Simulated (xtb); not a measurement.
## Geometry relaxation of B$_{2}$H$_{2}$O (part 1 of 3)

The run: geometry relaxation of B$_{2}$H$_{2}$O, SMILES B1BO1. Method and program: GFN-FF (xtb 6.7.1).

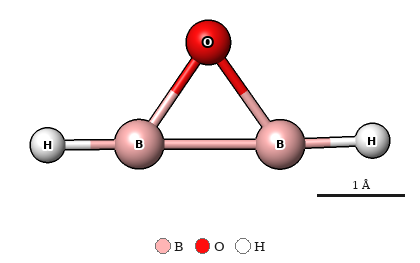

Fig. 1: The structure as given in the input (ball-and-stick view, seen on its broad side). Bond lengths as drawn: B–B 1.64 Å, B–H 1.07 Å and B–O 1.42 to 1.45 Å.

The input (start.xyz):
```
5

B     -0.743270    -0.154670    -0.380370
B      0.652360     0.500770     0.167470
O      0.234290    -0.824800     0.458370
H     -1.653640    -0.615850    -0.701910
H      1.543370     0.946650     0.547470
```

Command:
```bash
xtb start.xyz -o vtight --gfnff --chrg 0 > out.txt 2> xtb.err
```

Log:
```
* xtb version 6.7.1
   ID    Z sym.   atoms
    1    5 B      1, 2
    2    8 O      3
    3    1 H      4, 5

           -------------------------------------------------
          |                Calculation Setup                |
           -------------------------------------------------

          program call               : xtb start.xyz -o vtight --gfnff --chrg 0
          coordinate file            : start.xyz
          omp threads                :                     1

          ==================== Thresholds ====================
          CN  :   150.00000
          rep :   500.00000
          disp:  2500.00000
          HB1 :   250.00000
          HB2 :   450.00000

          Pauling EN used:
          Z : 1  EN :  2.20
          Z : 5  EN :  2.04
          Z : 8  EN :  3.44
          electric field strengths (au): 0.000

           -------------------------------------------------
          |           Force Field Initialization            |
           -------------------------------------------------

          distances ...
          ----------------------------------------
          generating topology and atomic info file ...
          pair mat ...
          computing topology distances matrix with Floyd-Warshall algo ...
          making topology EEQ charges ...
          #fragments for EEQ constrain: 1
          ----------------------------------------
          generating topology and atomic info file ...
          pair mat ...
          computing topology distances matrix with Floyd-Warshall algo ...
          making topology EEQ charges ...
          #fragments for EEQ constrain: 1
          rings ...
          # BATM   2
          # H in HB   2

  atom   neighbors  erfCN metchar sp-hybrid imet pi  qest     coordinates
    1  B       3    2.77   0.02         2    0    1   0.092   -1.404577   -0.292284   -0.718795
    2  B       3    2.77   0.01         2    0    1   0.092    1.232782    0.946318    0.316472
    3  O       2    1.91   0.00         3    0    1  -0.312    0.442744   -1.558646    0.866194
    4  H       1    0.98   0.00         0    0    0   0.064   -3.124927   -1.163788   -1.326418
    5  H       1    0.98   0.00         0    0    0   0.064    2.916547    1.788909    1.034568

          #atoms :   5
          #bonds :   5
          #angl  :   7
          #tors  :   4
          #nmol  :   1
          #optfrag :   1
           -------------------------------------------------
          |                   G F N - F F                   |
          |          A general generic force-field          |
          |                  Version 1.0.3                  |
           -------------------------------------------------
          Number of HB bonds (bound hydrogen)     0
          Number of HB bonds (unbound hydrogen)   0
          Number of XB bonds                      0

 E+G (total)                   0 d,  0 h,  0 min,  0.000 sec
 distance/D3 list               ...        0 min,  0.000 sec (  1.422%)
 non bonded repulsion           ...        0 min,  0.000 sec ( 17.077%)
 dCN                            ...        0 min,  0.000 sec (  2.960%)
 EEQ energy and q               ...        0 min,  0.000 sec ( 10.830%)
 D3                             ...        0 min,  0.000 sec ( 13.998%)
 EEQ gradient                   ...        0 min,  0.000 sec (  3.178%)
 bonds                          ...        0 min,  0.000 sec (  7.893%)
 bend and torsion               ...        0 min,  0.000 sec ( 17.973%)
 bonded ATM                     ...        0 min,  0.000 sec (  3.446%)
 HB/XB (incl list setup)        ...        0 min,  0.000 sec ( 13.679%)

         :::::::::::::::::::::::::::::::::::::::::::::::::::::
         ::                     SUMMARY                     ::
         :::::::::::::::::::::::::::::::::::::::::::::::::::::
         :: total energy              -0.595419669088 Eh    ::
         :: gradient norm              0.143966469038 Eh/a0 ::
         ::.................................................::
         :: bond energy               -0.587335692923 Eh    ::
         :: angle energy               0.010595360206 Eh    ::
         :: torsion energy             0.000012793456 Eh    ::
         :: repulsion energy           0.022387091745 Eh    ::
         :: electrostat energy        -0.040105759195 Eh    ::
         :: dispersion energy         -0.000973907035 Eh    ::
         :: HB energy                  0.000000000000 Eh    ::
         :: XB energy                  0.000000000000 Eh    ::
         :: bonded atm energy          0.000000444657 Eh    ::
         :: external energy            0.000000000000 Eh    ::
         :: add. restraining           0.000000000000 Eh    ::
         :: total charge               0.000000000000 e     ::
         :::::::::::::::::::::::::::::::::::::::::::::::::::::

      -----------------------------------------------------------
     |                   =====================                   |
     |                        A N C O P T                        |
     |                   =====================                   |
     |               Approximate Normal Coordinate               |
     |                Rational Function Optimizer                |
      -----------------------------------------------------------
      -----------------------------------------------------------
     |                   =====================                   |
     |                        A N C O P T                        |
     |                   =====================                   |
     |               Approximate Normal Coordinate               |
     |                Rational Function Optimizer                |
      -----------------------------------------------------------

          ...................................................
          :                      SETUP                      :
          :.................................................:
          :   optimization level         verytight          :
          :   max. optcycles                   200          :
          :   ANC micro-cycles                  20          :
          :   degrees of freedom                 9          :
          :.................................................:
          :   RF solver                   davidson          :
          :   write xtbopt.log                true          :
          :   linear?                        false          :
          :   energy convergence         0.1000000E-06 Eh   :
          :   grad. convergence          0.2000000E-03 Eh/α :
          :   maxmium RF displ.          1.0000000          :
          :   Hlow (freq-cutoff)         0.1000000E-01      :
          :   Hmax (freq-cutoff)         5.0000000          :
          :   S6 in model hess.         20.0000000          :
          ...................................................

generating ANC from exact Hessian ...
Using GFN-FF Lindh-Hessian
 Shifting diagonal of input Hessian by    0.0000000000000000
 Lowest  eigenvalues of input Hessian
    0.000000    0.000000    0.000000    0.000000    0.000000    0.000000
    0.185481    0.259918    0.333334    0.592858    1.288669    1.391391
    1.825590  373.620029  695.020584
 Highest eigenvalues
    0.592858    1.288669    1.391391    1.825590  373.620029  695.020584

........................................................................
.............................. CYCLE    1 ..............................
........................................................................
     iter. time                 ...        0 min,  0.000 sec
 * total energy  :    -0.5954197 Eh     change        0.0000000E+00 Eh
   gradient norm :     0.1439665 Eh/α   predicted     0.0000000E+00 (   0.00%)
   displ. norm   :     0.1185598 α      lambda       -0.1309780E-01
   maximum displ.:     0.0808764 α      in ANC's #2, #7, #1, ...

........................................................................
.............................. CYCLE    2 ..............................
........................................................................
     iter. time                 ...        0 min,  0.000 sec
 * total energy  :    -0.6054130 Eh     change       -0.9993330E-02 Eh
   gradient norm :     0.0765772 Eh/α   predicted    -0.6640953E-02 ( -33.55%)
   displ. norm   :     0.1368057 α      lambda       -0.7976100E-02
   maximum displ.:     0.0914623 α      in ANC's #2, #7, #1, ...

........................................................................
.............................. CYCLE    3 ..............................
........................................................................
     iter. time                 ...        0 min,  0.000 sec
 * total energy  :    -0.6097190 Eh     change       -0.4305985E-02 Eh
   gradient norm :     0.0084735 Eh/α   predicted    -0.4062685E-02 (  -5.65%)
   displ. norm   :     0.0261615 α      lambda       -0.1427860E-03
   maximum displ.:     0.0195813 α      in ANC's #2, #1, #7, ...

........................................................................
.............................. CYCLE    4 ..............................
........................................................................
     iter. time                 ...        0 min,  0.000 sec
 * total energy  :    -0.6098225 Eh     change       -0.1035605E-03 Eh
   gradient norm :     0.0071956 Eh/α   predicted    -0.7144172E-04 ( -31.01%)
   displ. norm   :     0.0362933 α      lambda       -0.1223197E-03
   maximum displ.:     0.0250016 α      in ANC's #1, #2, #3, ...

........................................................................
.............................. CYCLE    5 ..............................
........................................................................
     iter. time                 ...        0 min,  0.000 sec
 * total energy  :    -0.6099084 Eh     change       -0.8588385E-04 Eh
   gradient norm :     0.0067996 Eh/α   predicted    -0.6123885E-04 ( -28.70%)
   displ. norm   :     0.0380681 α      lambda       -0.9136523E-04
   maximum displ.:     0.0285988 α      in ANC's #1, #2, #3, ...

........................................................................
.............................. CYCLE    6 ..............................
........................................................................
     iter. time                 ...        0 min,  0.000 sec
 * total energy  :    -0.6099770 Eh     change       -0.6860261E-04 Eh
   gradient norm :     0.0062557 Eh/α   predicted    -0.4574786E-04 ( -33.31%)
   displ. norm   :     0.0552630 α      lambda       -0.1186579E-03
   maximum displ.:     0.0419608 α      in ANC's #1, #3, #2, ...

........................................................................
.............................. CYCLE    7 ..............................
........................................................................
     iter. time                 ...        0 min,  0.000 sec
 * total energy  :    -0.6100643 Eh     change       -0.8726977E-04 Eh
   gradient norm :     0.0061658 Eh/α   predicted    -0.5951147E-04 ( -31.81%)
   displ. norm   :     0.0635495 α      lambda       -0.1299265E-03
   maximum displ.:     0.0462056 α      in ANC's #1, #3, #2, ...

........................................................................
.............................. CYCLE    8 ..............................
........................................................................
     iter. time                 ...        0 min,  0.000 sec
 * total energy  :    -0.6101578 Eh     change       -0.9351445E-04 Eh
   gradient norm :     0.0061673 Eh/α   predicted    -0.6522475E-04 ( -30.25%)
   displ. norm   :     0.0512184 α      lambda       -0.1052631E-03
   maximum displ.:     0.0367528 α      in ANC's #3, #1, #4, ...

........................................................................
.............................. CYCLE    9 ..............................
........................................................................
     iter. time                 ...        0 min,  0.000 sec
 * total energy  :    -0.6102282 Eh     change       -0.7034728E-04 Eh
   gradient norm :     0.0053746 Eh/α   predicted    -0.5277062E-04 ( -24.99%)
   displ. norm   :     0.0220632 α      lambda       -0.3816071E-04
   maximum displ.:     0.0151273 α      in ANC's #3, #1, #2, ...

........................................................................
.............................. CYCLE   10 ..............................
........................................................................
     iter. time                 ...        0 min,  0.000 sec
 * total energy  :    -0.6102533 Eh     change       -0.2515968E-04 Eh
   gradient norm :     0.0048355 Eh/α   predicted    -0.1908969E-04 ( -24.13%)
   displ. norm   :     0.0112492 α      lambda       -0.1684253E-04
   maximum displ.:     0.0071664 α      in ANC's #2, #1, #3, ...

........................................................................
.............................. CYCLE   11 ..............................
........................................................................
     iter. time                 ...        0 min,  0.000 sec
 * total energy  :    -0.6102664 Eh     change       -0.1308622E-04 Eh
   gradient norm :     0.0046339 Eh/α   predicted    -0.8422315E-05 ( -35.64%)
   displ. norm   :     0.0168843 α      lambda       -0.2713823E-04
   maximum displ.:     0.0119425 α      in ANC's #2, #1, #8, ...
```

Timing: the xtb run behind this (5 atoms in its input) took 0.03 s (wall time) on one thread of Intel Xeon at 2.7 GHz. The host was shared with other jobs.
